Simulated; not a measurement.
## Electronic structure of CHFGaN in real space

Input

```
crystal:
  periodic: [false, false, false]
  atoms:
    - { symbol: "N", position_ang: [1.1249, -1.4303, 1.085] }
    - { symbol: C, position_ang: [0.4865, -0.5595, 0.5169] }
    - { symbol: Ga, position_ang: [-0.5069, 0.6709, -0.406] }
    - { symbol: F, position_ang: [-1.4887, -0.2519, -0.9519] }
    - { symbol: H, position_ang: [0.74918, 0.42426, 0.90588] }
magnetization:
  spin_polarized: true
basis:
  gaussian: { orbitals: def2-SVP }
hamiltonian:
  xc: b3lyp
  dispersion: d4
relax:
  f_tol: 0.02
  max_steps: 50
output:
  orbitals: {}
```

Launched as:

```sh
dft run input.yaml --threads 2 --pin off --max-ram 3072MiB --backend cpu --events-out ev --progress --plain --runs-dir out
```

The fields are those of the run's last geometry, not of the input's.

At this geometry the atoms fall into two loosely joined parts.

These are results of UKS B3LYP-D4/def2-SVP, not measurements.

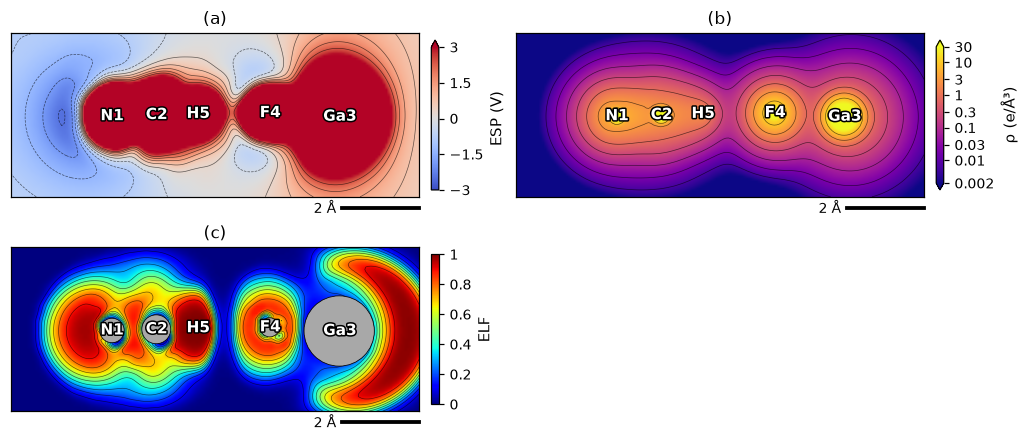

Figure 1. (a) molecular electrostatic potential; (b) electron density; (c) electron localisation function on a plane that holds the molecular axis. Grey discs cover the atomic cores in the ELF map.

Question: Interpret the plot.

Answer: The plane passes through N, C, Ga, F and H nuclei. C–N (1.16 Å): ρ at the midpoint is about 3.5 e/Å³; the ELF peaks at about 0.85 between the atoms; a multiple bond. Ga–F (1.81 Å): ρ is about 0.71 e/Å³ halfway; the ELF peaks at about 0.85 in the valence shell of F, 0.5 Å from its nucleus, and is about 0.15 at the midpoint. C–H (1.09 Å): ρ at the midpoint is about 2 e/Å³; the ELF climbs to about 1 towards the hydrogen, as it does in any bond to H; a covalent bond by its length. The ELF also peaks beside F4 and N1, away from the bonds: lone-pair regions. In this plane, outside the dense part of the molecule, the potential is most negative (−2.5 V) near N1.

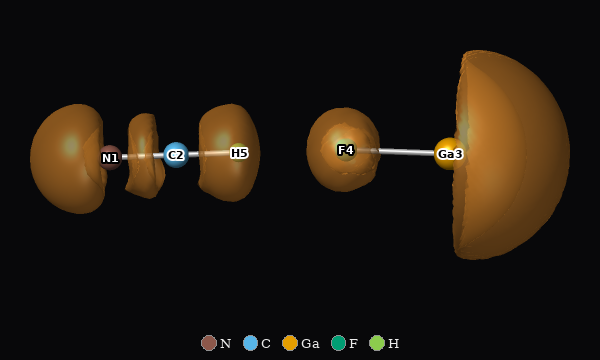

Figure 2. Isosurface of the electron localisation function at 0.8 (orange), seen from one side. Only the valence region is drawn (cores and ρ < 0.01 e/Å³ removed).

Question: What do the ELF domains correspond to?

Answer: At this value the surface marks out one region between bonded C–N atoms (shared pairs), one region around a hydrogen nucleus, one lobe on N, pointing away from the bonds (lone pairs), one region wrapped around F (its valence shell) and one region wrapped around Ga (its valence shell).

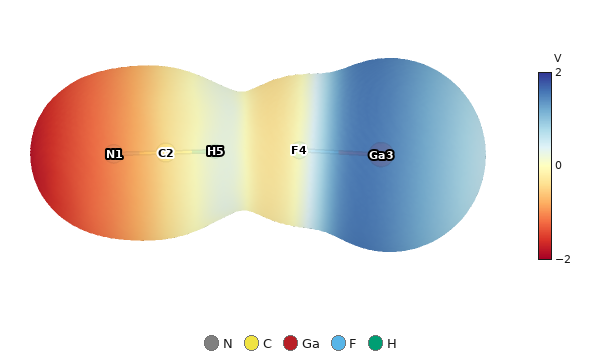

Figure 3. The molecular electrostatic potential painted on the density surface at 0.001 e/bohr³, seen across its widest extent; red is negative and blue positive.

Question: Describe the electrostatic potential map.

Answer: The most negative region (about −1.8 V) lies over N1, the most positive (about +1.6 V) over Ga3. N1 is a likely acceptor of a hydrogen bond.

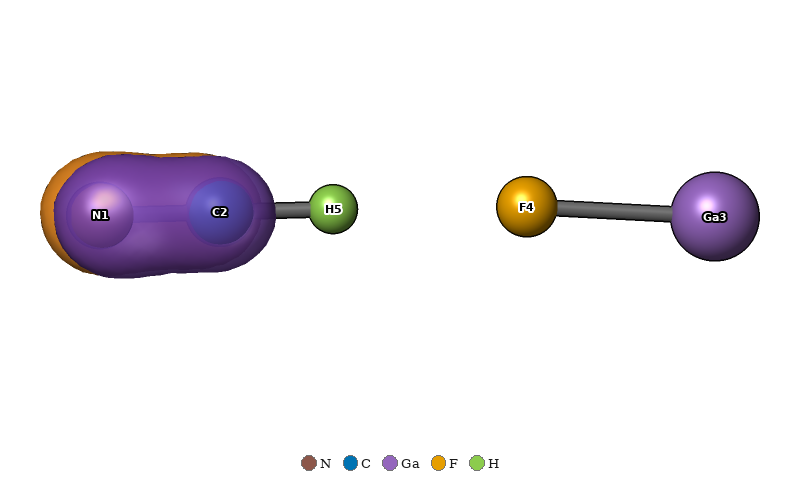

Figure 4. The HOMO−1 at ±0.3 Å⁻³ᐟ² (orange and purple are the two phases), seen from one side.

Question: Where does this orbital lie, and at what energy?

Answer: By Hirshfeld shares it lies mainly on N1 (about 55 %) and C2 (about 45 %); π-bonding across N1–C2. It is one of a degenerate set, so its orientation is arbitrary. Its energy is −9.15 eV.

Run time: the B3LYP-D4/def2-SVP relaxation behind this (5 atoms in its input) took 1.8 min (wall time) on 2 threads of Intel Xeon 6975P-C (Granite Rapids), with a peak memory of 0.29 GiB. The host was shared, and the program was a development build.
